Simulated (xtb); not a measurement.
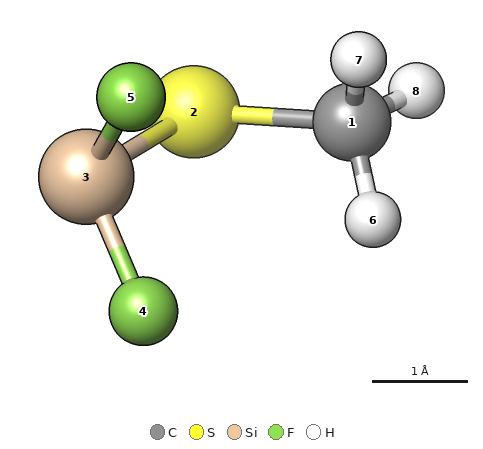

Figure 1. The structure (ball-and-stick view, seen at a tilt; atoms are numbered from 1 in the order of the input).

**Run report: CH3F2SSi, single-point calculation**

The run: single-point calculation of CH3F2SSi, multiplicity 2. Method and program: GFN2-xTB (xtb 6.7.1).

The run did not end well. The geometry comes from this level: GFN2-xTB.

### Output
```
* xtb version 6.7.1
   ID    Z sym.   atoms
    1    6 C      1
    2   16 S      2
    3   14 Si     3
    4    9 F      4, 5
    5    1 H      6-8

           -------------------------------------------------
          |                Calculation Setup                |
           -------------------------------------------------

          program call               : xtb struc.xyz --gfn 2 --iterations 5 --input input.inp
          coordinate file            : struc.xyz
          omp threads                :                     1

           -------------------------------------------------
          |                 G F N 2 - x T B                 |
           -------------------------------------------------

      * Hamiltonian:
        H0-scaling (s, p, d)           1.850000    2.230000    2.230000
        zeta-weighting                 0.500000
      * Dispersion:
        s8                             2.700000
        a1                             0.520000
        a2                             5.000000
        s9                             5.000000
      * Repulsion:
        kExp                           1.500000    1.000000
        rExp                           1.000000
      * Coulomb:
        alpha                          2.000000
        third order                    shell-resolved
        anisotropic                    true
        a3                             3.000000
        a5                             4.000000
        cn-shift                       1.200000
        cn-exp                         4.000000
        max-rad                        5.000000

          ...................................................
          :                      SETUP                      :
          :.................................................:
          :  # basis functions                  35          :
          :  # atomic orbitals                  33          :
          :  # shells                           15          :
          :  # electrons                        31          :
          :  max. iterations                     5          :
          :  Hamiltonian                  GFN2-xTB          :
          :  restarted?                      false          :
          :  GBSA solvation                  false          :
          :  PC potential                    false          :
          :  electronic temp.          300.0000000     K    :
          :  accuracy                    1.0000000          :
          :  -> integral cutoff          0.2500000E+02      :
          :  -> integral neglect         0.1000000E-07      :
          :  -> SCF convergence          0.1000000E-05 Eh   :
          :  -> wf. convergence          0.1000000E-03 e    :
          :  Broyden damping             0.4000000          :
          :  net charge                          0          :
          :  unpaired electrons                  1          :
          ...................................................

 iter      E             dE          RMSdq      gap      omega  full diag
   1    -18.2388402 -0.182388E+02  0.745E+00    2.90       0.0  T
   2    -18.2655564 -0.267162E-01  0.396E+00    3.55       1.0  T
   3    -18.2676903 -0.213390E-02  0.159E+00    3.59       1.0  T
   4    -18.2691893 -0.149905E-02  0.841E-01    3.88       1.0  T
   5    -18.2689601  0.229284E-03  0.620E-01    3.62       1.0  T

   *** convergence criteria cannot be satisfied within 5 iterations ***

         #    Occupation            Energy/Eh            Energy/eV
      -------------------------------------------------------------
         1        2.0000           -0.8883920             -24.1744
       ...           ...                  ...                  ...
        10        2.0000           -0.5163526             -14.0507
        11        2.0000           -0.5151155             -14.0170
        12        2.0000           -0.5148257             -14.0091
        13        2.0000           -0.4937292             -13.4351
        14        2.0000           -0.4555499             -12.3961
        15        2.0000           -0.3896194             -10.6021
        16        1.0000           -0.3474194              -9.4538 (HOMO)
        17                         -0.2144853              -5.8364 (LUMO)
        18                         -0.1943804              -5.2894
        19                         -0.1801573              -4.9023
        20                         -0.0855409              -2.3277
        21                         -0.0401886              -1.0936
       ...                                ...                  ...
        33                          0.9115418              24.8043
      -------------------------------------------------------------
                  HL-Gap            0.1329341 Eh            3.6173 eV
             Fermi-level           -0.3247359 Eh           -8.8365 eV

 SCC (total)                   0 d,  0 h,  0 min,  0.011 sec
 SCC setup                      ...        0 min,  0.000 sec (  1.436%)
 Dispersion                     ...        0 min,  0.000 sec (  0.516%)
 classical contributions        ...        0 min,  0.000 sec (  0.216%)
 integral evaluation            ...        0 min,  0.002 sec ( 21.859%)
 iterations                     ...        0 min,  0.003 sec ( 30.751%)
 molecular gradient             ...        0 min,  0.005 sec ( 42.612%)
 printout                       ...        0 min,  0.000 sec (  2.435%)

########################################################################
[ERROR] Program stopped due to fatal error
-3- Single point calculation terminated
-2- xtb_calculator_singlepoint: Electronic structure method terminated
-1- scf: Self consistent charge iterator did not converge
########################################################################
```

This output came from the following input.

### The input (struc.xyz)
```
8
start
C     -0.83615000    -0.24590000     0.78217000
S      0.94124000    -0.59239000     0.98292000
Si     1.62807000     0.20433000    -0.89649000
F      0.78206000    -0.48152000    -2.08462000
F      1.01384000     1.68330000    -1.07639000
H     -1.22524000    -0.78303000    -0.07730000
H     -0.99720000     0.82249000     0.67871000
H     -1.30662000    -0.60728000     1.69099000
```

### File input.inp
```
$chrg 0
$spin 1
$end
```

Command:
```bash
xtb struc.xyz --gfn 2 --iterations 5 --input input.inp | tee run.log
```

### Outcome

```tsv
quantity	value
outcome	not converged
electrons treated	31
basis functions	35
hardware	1 thread of Intel Xeon @ 2.50GHz (Skylake/Cascade Lake), 189 GiB of memory available, shared host
peak memory	0.071 GiB
```

Settings chosen away from the usual ones: method = gfn2-xtb; task = energy; x = {"max_iter": 5}. The run did not converge. Its last values are not results. The record of the run, not the program, notes: no spin polarisation: high-spin states lie too high.

Run time: the xtb run behind this (8 atoms in its input) lasted 0.13 s of wall time on one thread of Intel Xeon at 2.5 GHz (Skylake/Cascade Lake). The machine was shared, so the time is rough.
